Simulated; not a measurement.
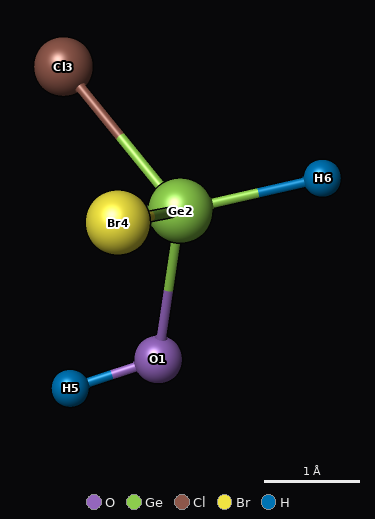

This is the input geometry for a relaxation of GeH$_{2}$OBrCl. The picture is a ball-and-stick view, seen from a free direction.

The start comes from PBE-D4/def2-SVP.

Method: RKS PBE0-D4/def2-TZVP.

Input file:
```yaml
crystal:
  periodic: [false, false, false]
  atoms:
    - {symbol: O, position_ang: [-1.335247, 0.608094, -0.110964]}
    - {symbol: Ge, position_ang: [0.337116, 0.021676, -0.261715]}
    - {symbol: Cl, position_ang: [1.534665, 0.757310, 1.392421]}
    - {symbol: Br, position_ang: [0.396555, -2.295139, -0.171778]}
    - {symbol: H, position_ang: [-1.758013, 0.293732, 0.711569]}
    - {symbol: H, position_ang: [0.867023, 0.550328, -1.605733]}
basis:
  gaussian: {orbitals: def2-TZVP}
hamiltonian: {xc: pbe0, dispersion: d4}
relax: {f_tol: 0.005, max_steps: 150}
```

Launched with:
```bash
dft run in.yaml --threads 4 --pin off --events-out ev --progress --plain --max-ram 10444MiB
```

**Where does the relaxation end?**

The atom that moves furthest after the best rigid fit is Cl3 (0.036 Å). By element the largest moves are Cl 0.036 Å, Br 0.031 Å, O 0.029 Å, H 0.018 Å, Ge 0.005 Å. Among the contacts that change: Ge2–Cl3 2.171 → 2.139 Å, Ge2–Br4 2.319 → 2.292 Å, O1–Ge2 1.779 → 1.753 Å, Ge2–H6 1.538 → 1.523 Å. After 5 accepted moves (6 points after the start) the energy has fallen by 0.76 kcal/mol. Largest force component: 0.64 eV/Å at the start, 0.00063 eV/Å at the end. The line search rejected the trial step at point 4 of the run, counted from 0.

History of the run:

| step | E − E(0), kcal/mol | largest force component, eV/Å | note |
| --- | --- | --- | --- |
| 0 | 0.00 | 0.6366 |  |
| 1 | -0.69 | 0.2394 |  |
| 2 | -0.75 | 0.0778 |  |
| 3 | -0.75 | 0.0332 |  |
| 4 | -0.75 | 0.0735 | rejected |
| 5 | -0.76 | 0.0078 |  |
| 6 | -0.76 | 0.0006 |  |

The structure at the end:

```xyz
6

O    -1.3165    0.5909   -0.0981
Ge    0.3342    0.0240   -0.2647
Cl    1.5075    0.7510    1.3696
Br    0.3873   -2.2657   -0.1724
H    -1.7439    0.2934    0.7101
H     0.8735    0.5425   -1.5908
```

Time and hardware: the PBE0-D4/def2-TZVP relaxation behind this (6 atoms in its input) took 29 s of wall time on 4 threads of Arm Neoverse V1. The host was shared, and the program was a development build.
